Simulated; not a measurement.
**Nudged elastic band of Si3N3H13 (part 2 of 2)**

The same run, continued: Si3N3H13; RKS PBE/def2-SVP. It belongs to a series of runs on one base structure; here: band between the two ends.

Geometry of the input (Å):
```
Si -0.2737  0.2700  0.0396
Si -0.6901  0.3338  2.3619
H  -1.7624  1.3692  2.6302
H  -1.2257  -0.9730  2.8898
H  0.5230  0.7378  3.1507
H  1.1586  0.4610  -0.3718
N  -1.1422  1.6275  -0.6365
H  -2.0853  1.8491  -0.3087
H  -1.0143  1.9143  -1.6107
N  -0.6159  -1.3937  -0.4964
H  -1.5537  -1.7672  -0.3122
H  -0.3501  -1.6319  -1.4592
N  1.3213  -2.1628  1.7418
H  0.6930  -2.1895  0.9167
Si 3.0429  -2.3183  1.4832
H  3.5564  -3.6985  1.1178
H  3.4190  -1.3953  0.3550
H  3.7638  -1.9114  2.7421
H  0.9056  -2.6784  2.5229
```

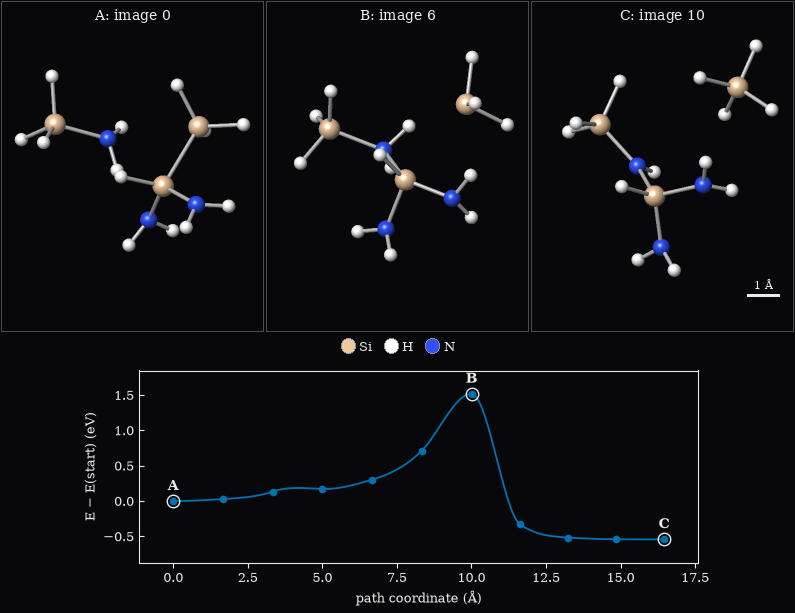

**Figure 1.** Images of the last band (counted from 0; ball-and-stick, seen at a tilt) above the energy along the path; the line is a cubic interpolation that uses the forces. The highest image is number 6, 1.518 eV above the start and 2.059 eV above the end (the climbing image); the end lies 0.540 eV below the start. The path is 16.46 Å long. The band converged in 31 iterations.

```
Total energy: -28285.55887115 eV, -1039.4751158742 hartree
Atom 0 at     0.205695    -0.308853     0.052173 Å, force     0.023987     0.012310    -0.011804 eV/Å
Atom 1 at    -0.349864     0.539493     2.948527 Å, force    -0.004917    -0.006131    -0.004007 eV/Å
Atom 2 at    -1.869107     0.468833     3.072798 Å, force    -0.002829     0.004180     0.006288 eV/Å
Atom 3 at     0.107916     0.542899     4.405239 Å, force     0.001650    -0.000919    -0.001562 eV/Å
Atom 4 at    -0.140896     2.001733     2.552222 Å, force    -0.001471    -0.001781    -0.003503 eV/Å
Atom 5 at     1.521381     0.409442     0.064554 Å, force    -0.003150    -0.002195    -0.006075 eV/Å
Atom 6 at    -1.076706     0.861095    -0.149685 Å, force     0.009830    -0.017413     0.029354 eV/Å
Atom 7 at    -2.025297     0.478131    -0.229922 Å, force     0.000659     0.000577    -0.003698 eV/Å
Atom 8 at    -1.083975     1.631386     0.530560 Å, force    -0.005105    -0.000402    -0.005492 eV/Å
Atom 9 at    -0.192542    -1.353431    -1.293167 Å, force    -0.016668    -0.003078    -0.006820 eV/Å
Atom 10 at     0.358736    -2.182809    -1.521411 Å, force     0.010224     0.000628     0.006485 eV/Å
Atom 11 at    -0.531907    -0.898242    -2.144547 Å, force     0.001067     0.003371    -0.002168 eV/Å
Atom 12 at     0.771699    -1.873092     1.159192 Å, force    -0.028981     0.007315    -0.014843 eV/Å
Atom 13 at     0.079700    -2.635941     1.073864 Å, force     0.005059    -0.006776    -0.005035 eV/Å
Atom 14 at     2.511939    -2.396613     1.063416 Å, force     0.000786     0.000150     0.005525 eV/Å
Atom 15 at     2.668924    -3.730083     1.732216 Å, force    -0.003059     0.001128     0.000388 eV/Å
Atom 16 at     2.895859    -2.487245    -0.384478 Å, force    -0.000733    -0.001447     0.000036 eV/Å
Atom 17 at     3.303127    -1.340814     1.767372 Å, force    -0.000413    -0.000220    -0.000078 eV/Å
Atom 18 at     0.515720    -1.283189     2.057477 Å, force     0.014064     0.010699     0.017010 eV/Å
Dipole moment:     0.269092    -0.961169    -0.864161 e Å
this run last wrote the band of iteration 31 to [file]
```

## The last band as extended XYZ (Å, eV, eV/Å)
```
19
Properties=species:S:1:pos:R:3:forces:R:3 image=0 energy=-28287.07728
Si   -0.2737    0.2700    0.0396   -0.0126   0.0146  -0.0049
Si   -0.6901    0.3338    2.3619    0.0084   0.0001  -0.0055
H    -1.7624    1.3692    2.6302   -0.0004  -0.0008  -0.0006
H    -1.2257   -0.9730    2.8898   -0.0007   0.0030  -0.0029
H     0.5230    0.7378    3.1507    0.0012   0.0012   0.0012
H     1.1586    0.4610   -0.3718    0.0021  -0.0021   0.0018
N    -1.1422    1.6275   -0.6365   -0.0059  -0.0117   0.0185
H    -2.0853    1.8491   -0.3087    0.0037   0.0106  -0.0152
H    -1.0143    1.9143   -1.6107   -0.0016  -0.0085   0.0123
N    -0.6159   -1.3937   -0.4964    0.0147  -0.0060  -0.0100
H    -1.5537   -1.7672   -0.3122   -0.0058   0.0045   0.0039
H    -0.3501   -1.6319   -1.4592   -0.0027  -0.0049  -0.0003
N     1.3213   -2.1628    1.7418    0.0052   0.0032   0.0020
H     0.6930   -2.1895    0.9167   -0.0033  -0.0008  -0.0027
Si    3.0429   -2.3183    1.4832    0.0077  -0.0001  -0.0028
H     3.5564   -3.6985    1.1178   -0.0025   0.0131   0.0034
H     3.4190   -1.3953    0.3550   -0.0030  -0.0081   0.0153
H     3.7638   -1.9114    2.7421   -0.0042  -0.0056  -0.0110
H     0.9056   -2.6784    2.5229   -0.0003  -0.0017  -0.0025
19
Properties=species:S:1:pos:R:3:forces:R:3 image=1 energy=-28287.04857
Si   -0.2601    0.2938    0.1622    0.0002   0.0038  -0.0058
Si   -0.9776    0.3941    2.4029   -0.0038  -0.0032   0.0101
H    -2.3752    0.9724    2.4394    0.0045   0.0115  -0.0034
H    -1.0460   -0.9386    3.1004   -0.0043  -0.0080  -0.0069
H    -0.0951    1.3133    3.2033    0.0116  -0.0064   0.0011
H     1.2102    0.4795   -0.0698   -0.0018   0.0004  -0.0030
N    -1.0047    1.6797   -0.5981   -0.0037   0.0038   0.0096
H    -2.0000    1.8818   -0.4814   -0.0046   0.0012   0.0037
H    -0.6522    2.0563   -1.4812   -0.0035  -0.0109  -0.0139
N    -0.5847   -1.3580   -0.4092   -0.0009  -0.0070  -0.0017
H    -1.5382   -1.7188   -0.2938   -0.0024   0.0030   0.0002
H    -0.2542   -1.5988   -1.3513    0.0058  -0.0021   0.0018
N     1.4540   -2.1627    1.7640    0.0002   0.0108   0.0042
H     0.7259   -2.1873    1.0281    0.0012   0.0067  -0.0044
Si    3.1027   -2.4801    1.2949   -0.0011  -0.0010   0.0009
H     3.5191   -3.9348    1.1884   -0.0051  -0.0004  -0.0040
H     3.2956   -1.8631   -0.0645    0.0043   0.0081   0.0040
H     4.0521   -1.8439    2.2769    0.0027  -0.0056   0.0075
H     1.0988   -2.5423    2.6453    0.0008  -0.0049   0.0000
19
Properties=species:S:1:pos:R:3:forces:R:3 image=2 energy=-28286.94351
Si   -0.2205    0.2972    0.1828   -0.0120   0.0030   0.0040
Si   -1.0197    0.3962    2.4053   -0.0040  -0.0001   0.0305
H    -2.5290    0.4875    2.3991   -0.0094   0.0063  -0.0211
H    -0.6567   -0.7443    3.3215   -0.0007  -0.0114  -0.0073
H    -0.5137    1.6688    3.0387    0.0017  -0.0025  -0.0041
H     1.2604    0.5421    0.1097   -0.0030  -0.0109   0.0015
N    -0.8905    1.5947   -0.7922    0.0045  -0.0189   0.0028
H    -1.8953    1.7899   -0.7652   -0.0005   0.0034   0.0081
H    -0.3649    2.4715   -0.8499    0.0067  -0.0055  -0.0112
N    -0.6055   -1.2961   -0.4577    0.0490  -0.0385   0.0022
H    -1.4591   -1.7589   -0.1393   -0.1313   0.0355   0.0052
H    -0.5127   -1.4135   -1.4733    0.0215  -0.0343   0.0157
N     1.4272   -2.3921    1.7179    0.0521   0.0079   0.0472
H     0.6709   -2.4870    1.0333   -0.0261   0.1160  -0.0953
Si    3.0815   -2.5380    1.2206    0.0065  -0.0065  -0.0065
H     3.7458   -3.8675    1.5127    0.0098  -0.0056   0.0072
H     3.0982   -2.3428   -0.2711    0.0036   0.0150   0.0039
H     3.9392   -1.4862    1.8791    0.0385  -0.0094   0.0073
H     1.1146   -2.4786    2.6845   -0.0069  -0.0433   0.0099
19
Properties=species:S:1:pos:R:3:forces:R:3 image=3 energy=-28286.90553
Si   -0.2353    0.3533    0.1538    0.0073  -0.0056  -0.0034
Si   -0.9589    0.4273    2.4085   -0.0233   0.0053   0.0297
H    -2.4661    0.4842    2.4832   -0.0076  -0.0014  -0.0154
H    -0.5311   -0.7108    3.3080    0.0089  -0.0160   0.0051
H    -0.4484    1.6908    3.0623    0.0090   0.0022  -0.0141
H     1.2571    0.6190    0.1229    0.0040   0.0244  -0.0007
N    -0.9158    1.6648   -0.7871    0.0080   0.0108   0.0008
H    -1.9308    1.7997   -0.7619    0.0015   0.0066  -0.0046
H    -0.4411    2.5702   -0.7423   -0.0046   0.0071  -0.0115
N    -0.8421   -1.1120   -0.5779   -0.0283   0.0164  -0.0008
H    -0.5085   -1.9781   -0.1415    0.0343   0.0259   0.0247
H    -0.7253   -1.1607   -1.5968    0.0107  -0.0185   0.0225
N     1.2661   -2.5373    1.6295    0.0048  -0.0049   0.0035
H     0.7427   -3.4125    1.5281    0.0053  -0.0416   0.0090
Si    2.9571   -2.5444    1.1404    0.0104   0.0057   0.0060
H     3.7450   -3.7555    1.5877    0.0075   0.0030  -0.0029
H     3.0435   -2.4848   -0.3601    0.0063  -0.0203  -0.0038
H     3.5963   -1.3251    1.7433   -0.0375   0.0046  -0.0213
H     1.0660   -2.1454    2.5563   -0.0164  -0.0039  -0.0228
19
Properties=species:S:1:pos:R:3:forces:R:3 image=4 energy=-28286.77381
Si   -0.1053    0.2391    0.1779   -0.0071   0.0164   0.0105
Si   -0.7152    0.4527    2.4562   -0.0081  -0.0010   0.0029
H    -2.1966    0.2442    2.6615   -0.0182  -0.0166  -0.0222
H    -0.0163   -0.3477    3.5384   -0.0048  -0.0341  -0.0310
H    -0.4393    1.9021    2.7948   -0.0114  -0.0096   0.0082
H     1.3489    0.6545    0.0772   -0.0167   0.0127  -0.0035
N    -1.0430    1.4967   -0.6318    0.0191   0.0336  -0.0502
H    -2.0581    1.3510   -0.5906   -0.0170   0.0501   0.0013
H    -0.8424    2.4597   -0.3462   -0.0027   0.0492  -0.0342
N    -0.5977   -1.1854   -0.7183   -0.0336   0.0208   0.0418
H     0.0170   -1.9982   -0.6430   -0.0161   0.0066   0.0281
H    -0.7470   -0.9549   -1.7081   -0.0044  -0.0160  -0.0014
N     1.0974   -2.3236    1.5527    0.0334  -0.0219   0.0171
H     0.4134   -3.0501    1.3165    0.0167  -0.0254   0.0323
Si    2.7926   -2.5957    1.1744    0.0107  -0.0060  -0.0069
H     3.3670   -3.8986    1.6789    0.0358  -0.0053  -0.0047
H     2.9528   -2.5730   -0.3222    0.0049  -0.0343   0.0073
H     3.5536   -1.4612    1.7958    0.0133   0.0018  -0.0036
H     0.8884   -1.9689    2.4925    0.0061  -0.0207   0.0081
19
Properties=species:S:1:pos:R:3:forces:R:3 image=5 energy=-28286.36211
Si    0.0552   -0.0303    0.2673   -0.0393   0.0709   0.0858
Si   -0.5252    0.5568    2.5589   -0.0440  -0.0056  -0.1294
H    -2.0024    0.4279    2.8522   -0.0305  -0.0136  -0.0467
H     0.1684    0.0501    3.8222    0.0209  -0.1312  -0.1636
H    -0.2282    2.0417    2.5544   -0.0311   0.0069   0.0048
H     1.4787    0.4647    0.1318   -0.0190   0.0210   0.0069
N    -1.0580    1.1999   -0.4035   -0.0041   0.0911  -0.0922
H    -2.0105    0.8123   -0.4565   -0.0109   0.0886  -0.0534
H    -1.1229    2.0464    0.1735   -0.0223   0.1171  -0.0907
N    -0.3827   -1.3071   -0.8939   -0.0572   0.0172   0.1246
H     0.3311   -2.0080   -1.1186   -0.0173   0.0456   0.1080
H    -0.6824   -0.8792   -1.7805   -0.0530   0.0004   0.1034
N     0.9190   -2.0635    1.3772    0.0284  -0.0184   0.0554
H     0.1801   -2.7064    1.0631    0.0394  -0.0349  -0.0030
Si    2.6127   -2.5228    1.1262    0.0526  -0.0322   0.0108
H     2.9473   -3.8698    1.7095    0.0919  -0.0293  -0.0141
H     2.8652   -2.5469   -0.3547   -0.0095  -0.0285   0.0070
H     3.4287   -1.4574    1.7930    0.0415  -0.0242  -0.0039
H     0.6964   -1.7655    2.3345    0.0636  -0.1410   0.0902
19
Properties=species:S:1:pos:R:3:forces:R:3 image=6 energy=-28285.55882
Si    0.2057   -0.3089    0.0522    0.0240   0.0123  -0.0118
Si   -0.3499    0.5395    2.9485   -0.0049  -0.0061  -0.0040
H    -1.8691    0.4688    3.0728   -0.0028   0.0042   0.0063
H     0.1079    0.5429    4.4052    0.0016  -0.0009  -0.0016
H    -0.1409    2.0017    2.5522   -0.0015  -0.0018  -0.0035
H     1.5214    0.4094    0.0646   -0.0032  -0.0022  -0.0061
N    -1.0767    0.8611   -0.1497    0.0098  -0.0174   0.0294
H    -2.0253    0.4781   -0.2299    0.0007   0.0006  -0.0037
H    -1.0840    1.6314    0.5306   -0.0051  -0.0004  -0.0055
N    -0.1925   -1.3534   -1.2932   -0.0167  -0.0031  -0.0068
H     0.3587   -2.1828   -1.5214    0.0102   0.0006   0.0065
H    -0.5319   -0.8982   -2.1445    0.0011   0.0034  -0.0022
N     0.7717   -1.8731    1.1592   -0.0290   0.0073  -0.0148
H     0.0797   -2.6359    1.0739    0.0051  -0.0068  -0.0050
Si    2.5119   -2.3966    1.0634    0.0008   0.0001   0.0055
H     2.6689   -3.7301    1.7322   -0.0031   0.0011   0.0004
H     2.8959   -2.4872   -0.3845   -0.0007  -0.0014   0.0000
H     3.3031   -1.3408    1.7674   -0.0004  -0.0002  -0.0001
H     0.5157   -1.2832    2.0575    0.0141   0.0107   0.0170
19
Properties=species:S:1:pos:R:3:forces:R:3 image=7 energy=-28287.40337
Si    0.2947   -0.5408   -0.2591    0.0236  -0.0533  -0.0741
Si   -0.4354    0.5813    3.3242   -0.0156   0.0236   0.0839
H    -1.9268    0.4060    3.2373   -0.0101  -0.0048   0.0382
H    -0.0384    0.6888    4.7705   -0.0353   0.0320   0.0865
H    -0.0702    1.8822    2.6555    0.0327  -0.0237   0.0255
H     1.5089    0.3543   -0.2825    0.0045  -0.0192  -0.0787
N    -1.0239    0.5230    0.1112    0.0202  -0.0725   0.0493
H    -2.0011    0.2528   -0.0117    0.0148  -0.0361   0.0490
H    -0.9192    1.4460    0.5336    0.0562  -0.0348   0.0014
N    -0.2580   -1.4062   -1.6553   -0.0092  -0.0014  -0.0779
H     0.2691   -2.2416   -1.9175   -0.0281  -0.0118  -0.1008
H    -0.6113   -0.9054   -2.4722   -0.0143   0.0019  -0.0822
N     0.8323   -1.8426    0.8117    0.0110   0.0072  -0.0853
H     0.1536   -2.5784    1.0353    0.0045   0.0139  -0.0127
Si    2.5213   -2.2861    1.0057   -0.0083   0.0092  -0.0115
H     2.5948   -3.6028    1.7324   -0.0409   0.0173   0.0093
H     3.2106   -2.4545   -0.3281    0.0664  -0.0126   0.0190
H     3.2960   -1.2515    1.7788   -0.0075   0.0019   0.0080
H     0.2734   -0.5820    2.6868   -0.0646   0.1632   0.1530
19
Properties=species:S:1:pos:R:3:forces:R:3 image=8 energy=-28287.59274
Si    0.3381   -0.6440   -0.5400   -0.0002  -0.0034  -0.0089
Si   -0.5626    0.5711    3.5503   -0.0025  -0.0005   0.0027
H    -2.0152    0.3915    3.2054   -0.0014   0.0020  -0.0001
H    -0.4320    0.6797    5.0451   -0.0072   0.0015   0.0055
H    -0.0590    1.8469    2.9335    0.0029  -0.0007   0.0069
H     1.5548    0.1817   -0.8744    0.0015  -0.0054  -0.0136
N    -0.8183    0.5081    0.0544    0.0138   0.0063   0.0063
H    -1.7791    0.2524    0.2890    0.0061  -0.0038   0.0015
H    -0.5311    1.3807    0.4995    0.0047  -0.0018  -0.0024
N    -0.5242   -1.5078   -1.7763   -0.0135  -0.0042   0.0026
H    -0.0984   -2.3506   -2.1681   -0.0063  -0.0028  -0.0089
H    -1.0347   -0.9841   -2.4910   -0.0073   0.0002  -0.0041
N     0.9861   -1.8959    0.5115    0.0037   0.0014  -0.0081
H     0.3103   -2.5726    0.8820    0.0027  -0.0006  -0.0036
Si    2.6443   -2.1319    1.0299   -0.0010   0.0018   0.0070
H     2.7672   -3.5376    1.5569    0.0006   0.0010  -0.0016
H     3.5930   -1.9552   -0.1261    0.0085   0.0062   0.0053
H     3.0971   -1.1933    2.1233   -0.0046   0.0031   0.0047
H     0.2339   -0.5964    3.0514   -0.0007  -0.0003   0.0088
19
Properties=species:S:1:pos:R:3:forces:R:3 image=9 energy=-28287.61701
Si    0.3851   -0.6823   -0.6176   -0.0008  -0.0009  -0.0004
Si   -0.6626    0.5132    3.5329    0.0000   0.0005  -0.0002
H    -2.0592    0.5949    2.9801    0.0000   0.0004  -0.0004
H    -0.7420    0.5485    5.0349   -0.0007  -0.0004  -0.0002
H     0.1326    1.6986    3.0632    0.0004  -0.0005   0.0004
H     1.5952    0.0252   -1.1675    0.0001  -0.0005  -0.0009
N    -0.6177    0.5981   -0.0026    0.0001   0.0006   0.0002
H    -1.5573    0.4298    0.3619    0.0007   0.0001   0.0002
H    -0.2182    1.4671    0.3544    0.0013   0.0001  -0.0006
N    -0.6853   -1.5837   -1.6504    0.0018   0.0022  -0.0001
H    -0.3552   -2.4648   -2.0505   -0.0018  -0.0003   0.0005
H    -1.2680   -1.0736   -2.3184   -0.0013  -0.0020   0.0006
N     1.0651   -1.8983    0.4579   -0.0003  -0.0001  -0.0003
H     0.3743   -2.5520    0.8458    0.0005  -0.0002   0.0001
Si    2.6939   -2.0662    1.0787    0.0001   0.0003   0.0001
H     3.1569   -3.4996    0.9929    0.0006   0.0000  -0.0011
H     3.5995   -1.2022    0.2471    0.0002   0.0020   0.0009
H     2.8399   -1.6505    2.5244   -0.0005  -0.0009   0.0010
H    -0.0068   -0.7597    3.0891   -0.0004  -0.0005   0.0002
19
Properties=species:S:1:pos:R:3:forces:R:3 image=10 energy=-28287.61756
Si    0.3599   -0.6634   -0.6291   -0.0043   0.0022   0.0124
Si   -0.5687    0.3903    3.4668   -0.0034  -0.0078  -0.0032
H    -1.7054    1.2359    2.9596    0.0104  -0.0076   0.0010
H    -0.5889    0.4273    4.9708    0.0024   0.0060   0.0076
H     0.7393    0.9441    2.9805   -0.0116  -0.0012   0.0001
H     1.5550    0.1029   -1.1293    0.0043   0.0039  -0.0020
N    -0.7301    0.5655   -0.0580   -0.0009  -0.0001  -0.0075
H    -1.6661    0.3444    0.2868   -0.0036   0.0007   0.0047
H    -0.3862    1.4520    0.3133    0.0030   0.0028  -0.0010
N    -0.6177   -1.6182   -1.7047    0.0128  -0.0199   0.0058
H    -0.2235   -2.4783   -2.0928   -0.0046   0.0009   0.0028
H    -1.2016   -1.1403   -2.3945   -0.0079   0.0136  -0.0086
N     1.0452   -1.8423    0.4833    0.0086  -0.0176  -0.0022
H     0.3707   -2.5396    0.8219    0.0105   0.0089  -0.0052
Si    2.6367   -1.9145    1.2094   -0.0095   0.0083   0.0015
H     3.2490   -3.2864    1.0638   -0.0018   0.0013   0.0000
H     3.5089   -0.9098    0.5100   -0.0051  -0.0042   0.0041
H     2.6362   -1.5982    2.6878   -0.0022  -0.0026  -0.0065
H    -0.7423   -1.0289    3.0110    0.0030   0.0122  -0.0037
```

## Key numbers

| quantity | value |
| --- | --- |
| outcome | converged |
| highest image above the start | 1.518 eV |
| highest image above the end | 2.059 eV |
| hardware | 4 threads of Intel Xeon @ 2.50GHz (Skylake/Cascade Lake), 12 GiB of memory available, shared host |
| wall time | 12 min (CPU time 43 min) |
| peak memory | 0.28 GiB |

## Remarks

Whether the highest image is a saddle point, and of what order, was not checked.
